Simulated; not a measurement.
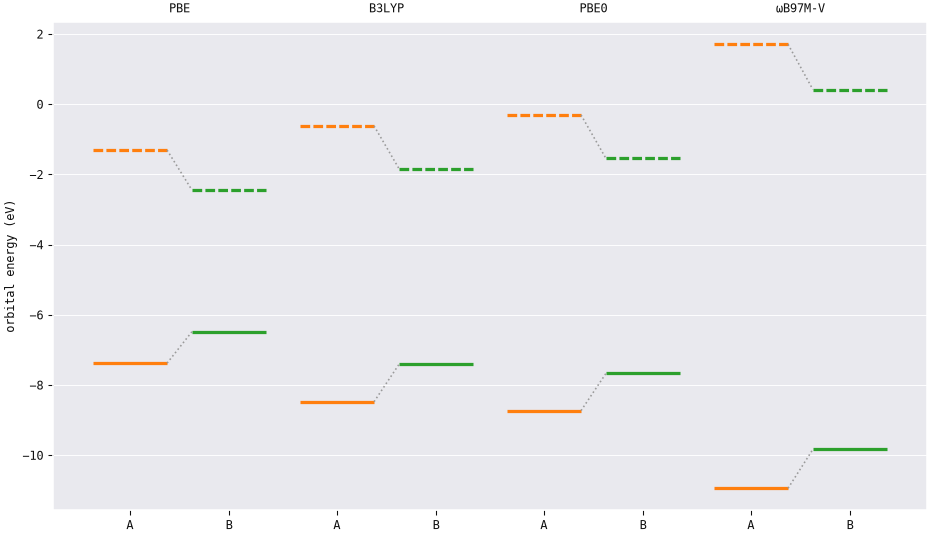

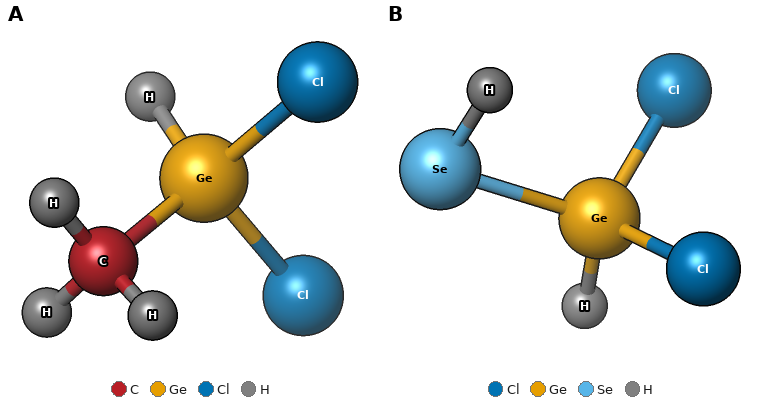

One change: A, CH₄Cl₂Ge (SMILES [CH3][GeH]([Cl])[Cl]), becomes B, GeH₂SeCl₂ (SMILES [Cl][GeH]([Cl])[SeH]). CH₃ on Ge is replaced by SeH. HOMO (solid) and LUMO (dashed) computed in def2-TZVPP at PBE0-D4/def2-TZVP geometries, both minima by their frequencies, gas phase. Empty levels above zero depend strongly on the basis.

What does the change do to HOMO and LUMO?

PBE: the HOMO rises by 0.90 eV, the LUMO falls by 1.14 eV, and the separation goes from 6.07 to 4.04 eV. B3LYP: the HOMO rises by 1.06 eV, the LUMO falls by 1.21 eV, and the separation goes from 7.86 to 5.58 eV. PBE0: the HOMO rises by 1.06 eV, the LUMO falls by 1.24 eV, and the separation goes from 8.42 to 6.13 eV. ωB97M-V: the HOMO rises by 1.11 eV, the LUMO falls by 1.29 eV, and the separation goes from 12.65 to 10.25 eV.

Do the functionals agree on the effect?

They agree on the direction for both levels; the HOMO shift lies between 0.90 and 1.11 eV and the LUMO shift between −1.29 and −1.14 eV, while the separations themselves differ by up to 6.6 eV between functionals.
